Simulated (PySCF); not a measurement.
## Electronic structure of C$_{2}$H$_{8}$InN (SMILES [CH3][In]([CH3])[NH2]) in real space

Input

```
{"job": {"kind": "uv", "xc": "PBE0", "basis": "def2-SVPD", "ip": true, "nstates": 10}, "charge": 0, "multiplicity": 1}
In    -0.045210    -0.068935     0.009032
C      2.097872    -0.345746    -0.023154
H      2.345133    -1.390492    -0.258917
H      2.520090    -0.097904     0.962491
H      2.564300     0.311936    -0.770842
C     -1.222569     1.742185    -0.044896
H     -2.265966     1.531485     0.228906
H     -1.203238     2.161792    -1.062219
H     -0.814349     2.495810     0.643906
N     -1.121498    -1.786768     0.088311
H     -0.721636    -2.718049     0.096738
H     -2.132937    -1.835334     0.130644
```

Launched as:

```sh
OMP_NUM_THREADS=1 python probes_run.py task.json out
```

Geometry: PBE0-D3(BJ)/def2-SVP; core potentials replace the inner electrons of In.

Level of theory: PySCF, PBE0/def2-SVPD, SCF density, gas phase, scalar-relativistic core potentials on the heavy atoms.

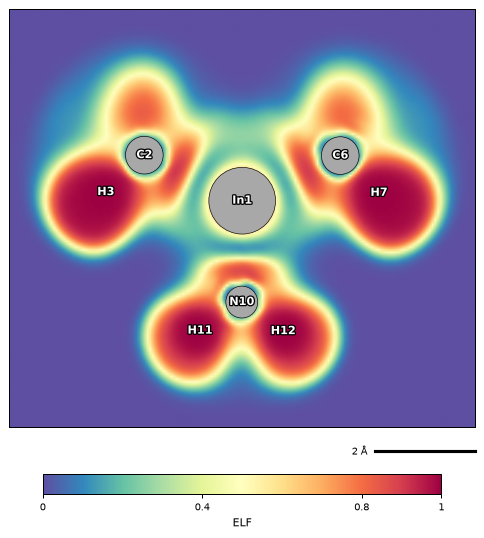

Figure 1. ELF on the plane of atoms H11, N10 and H12. Grey discs cover the atomic cores.

Q: What do the fields say about this system?

A: The plane passes through In, C, H and N nuclei.
In–N (2.03 Å): the ELF peaks at about 0.85 in the valence shell of N, 0.6 Å from its nucleus, and drops to about 0.15 between the two atoms.
C–In (2.16 Å): the ELF peaks at about 0.90 in the valence shell of C, 0.7 Å from its nucleus, and drops to about 0.15 between the two atoms.
N–H (1.01 Å): the ELF climbs to about 1 towards the hydrogen, as it does in any bond to H; a covalent bond by its length.
C–H (1.10 Å): the ELF climbs to about 1 towards the hydrogen: a covalent bond by its length.

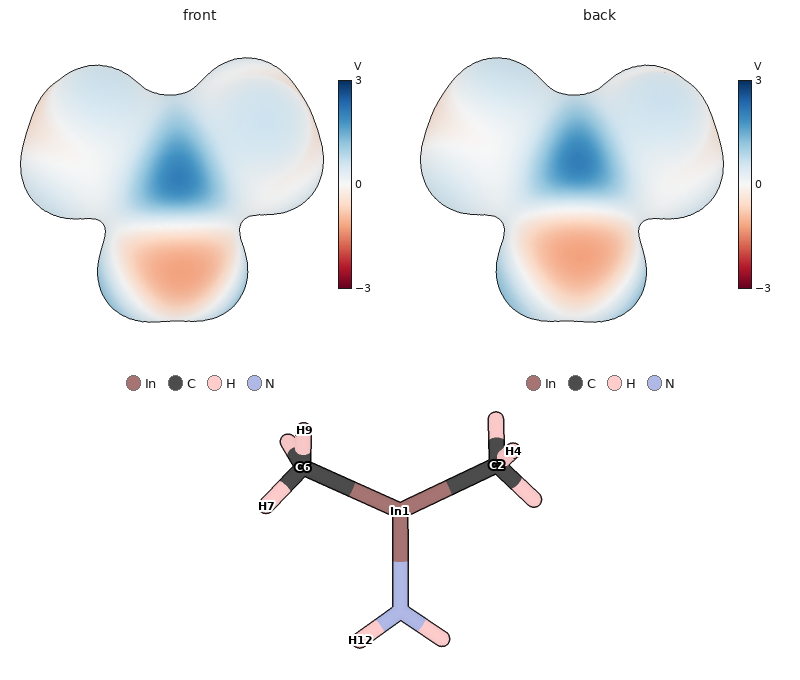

Figure 2. The electrostatic potential painted on the density surface at 0.002 e/bohr³, seen from the front and from behind; the colour scale runs from red (negative) to blue (positive). The bare structure is drawn below in the same view.

Q: Which sites attract a positive test charge, and which a negative one?

A: A positive charge is drawn to the negative regions and a negative charge to the positive ones. The most negative region (about −1.2 V) lies over N10, the most positive (about +2.0 V) over In1. N10 is a likely acceptor of a hydrogen bond.

Q: How polar is the molecule by this calculation?

A: Its dipole moment is 0.37 D.

The TDDFT PBE0/def2-SVPD run behind this (12 atoms in its input) took 64 s of wall time on one thread (processor not recorded).
